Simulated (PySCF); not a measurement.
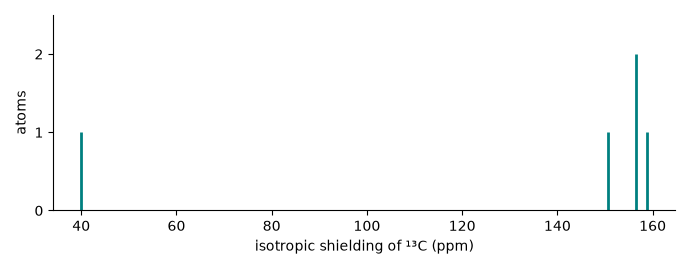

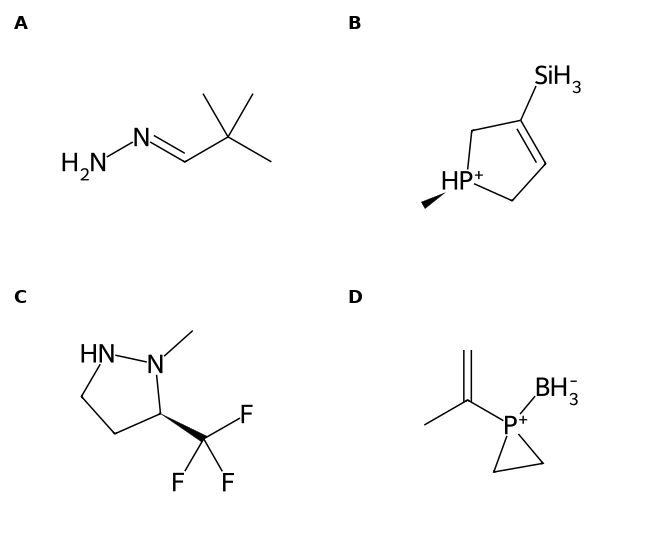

The sticks are computed shieldings of one of the molecules, for one fixed geometry (GFN2-xTB) with near-equal lines merged to their mean. Low shielding means a high chemical shift. Method: GIAO PBE0/pcSseg-1 NMR shielding, non-relativistic, gas phase (PySCF 2.14.0).

Match the spectrum to a structure.

Answer. A, `CC(C)(C)/C=N/N`. Its 5 C atoms give lines at 40.0, 150.6, 156.5 (2 atoms), 158.8 ppm.

The geometry is semi-empirical. Around B, P, Si such bond lengths and angles can be off by a tenth of an ångström or more and by several degrees, and values that hang on the shape move with them.

Run times: 4 timed runs behind this (PBE0/pcSseg-1 NMR shielding; inputs of 19 atoms) needed 48 to 72 s of wall time each, on one thread of Arm Neoverse N1. The hosts were shared with other jobs.
